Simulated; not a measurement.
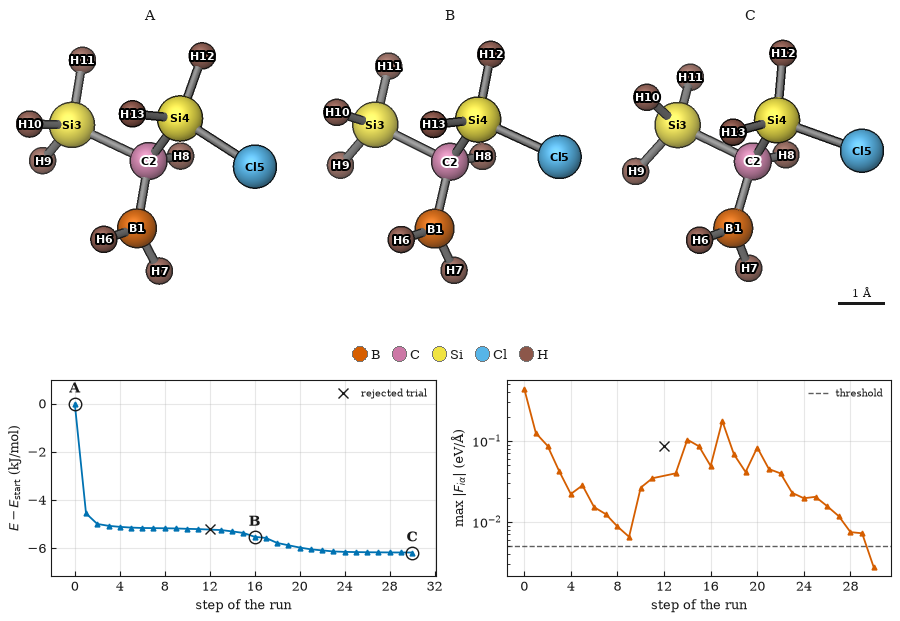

Frames of a relaxation of CH8BClSi2, marked on the history of the run. The picture is a ball-and-stick view, seen from a free direction.

The start comes from PBE-D4/def2-SVP.

Level of theory: RKS PBE0-D4/def2-TZVP.

Input file:
```yaml
crystal:
  periodic: [false, false, false]
  atoms:
    - {symbol: B, position_ang: [-1.539206, -0.396206, 0.482704]}
    - {symbol: C, position_ang: [-0.109124, 0.198756, 0.553071]}
    - {symbol: Si, position_ang: [1.149799, -1.231157, 0.402364]}
    - {symbol: Si, position_ang: [0.118733, 1.348439, -0.923687]}
    - {symbol: Cl, position_ang: [-1.467096, 2.714892, -0.985762]}
    - {symbol: H, position_ang: [-1.897738, -0.997102, -0.517667]}
    - {symbol: H, position_ang: [-2.315814, -0.298773, 1.413593]}
    - {symbol: H, position_ang: [0.101755, 0.754102, 1.492207]}
    - {symbol: H, position_ang: [0.929007, -2.237107, 1.497681]}
    - {symbol: H, position_ang: [1.004258, -1.913213, -0.928327]}
    - {symbol: H, position_ang: [2.546592, -0.684214, 0.531415]}
    - {symbol: H, position_ang: [1.391851, 2.137613, -0.797251]}
    - {symbol: H, position_ang: [0.107284, 0.569070, -2.205442]}
basis:
  gaussian: {orbitals: def2-TZVP}
hamiltonian: {xc: pbe0, dispersion: d4}
relax: {f_tol: 0.005, max_steps: 150}
```

Launched with:
```bash
dft run in.yaml --threads 4 --pin off --events-out ev --progress --plain --max-ram 10444MiB
```

### What happens along the run?

After 29 accepted moves (30 points after the start) the energy has fallen by 6.18 kJ/mol. Largest force component: 0.44 eV/Å at the start, 0.0027 eV/Å at the end. The line search rejected the trial step at point 12 of the run, counted from 0. H10 moves most after the best rigid fit: 0.69 Å. Largest moves by element: H 0.69 Å, Cl 0.39 Å, B 0.16 Å, Si 0.13 Å, C 0.11 Å. Among the contacts that change: Si4–Cl5 2.094 → 2.061 Å, C2–Si4 1.885 → 1.858 Å, Si3–H11 1.506 → 1.484 Å, B1–H6 1.221 → 1.200 Å. Among the angles between lasting bonds that change: B1–C2–Si3 108.5° → 101.4°, B1–C2–Si4 108.1° → 114.5°, Si3–C2–Si4 108.4° → 106.0°. Among other motions, groups turn about C2–Si3 by about 30°. The run took 2.7 min on 4 threads of Arm Neoverse V1, with other jobs on the host. From step 0 to 16: H10 moves most (0.30 Å), energy −5.53 kJ/mol. From step 16 to 30: H atoms move most (0.39 Å), energy −0.65 kJ/mol.
